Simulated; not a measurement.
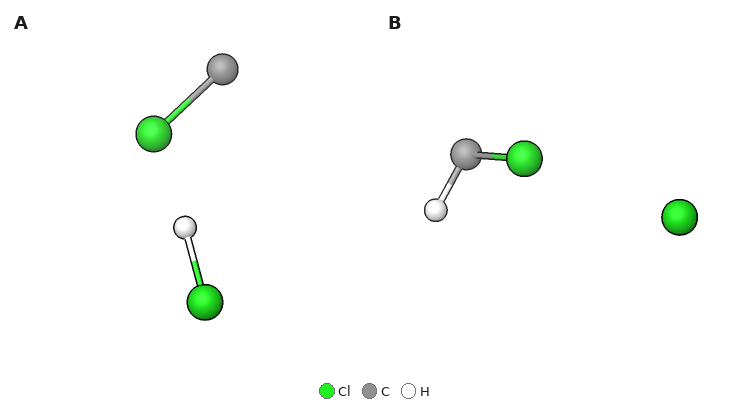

2 stationary structures of one formula. State: charge −1, singlet. Geometries: PBE0-D4/def2-TZVPD. Electronic energies: RHF-CCSD(T) (frozen core)/def2-TZVPPD, without zero-point energy. No frequency run is at hand to confirm each as a minimum.

Question: Which structure is the most stable?

Answer: B is lowest (C1); A lies 2.375 eV above it (Cs).

Cost: of two timed runs behind this (CCSD(T)/def2-TZVPPD; inputs of 4 atoms), the shorter took 22 s of wall time and the longer 49 s, on 2 threads of Arm Neoverse V2. The hosts were shared with other jobs. The program was a development build.
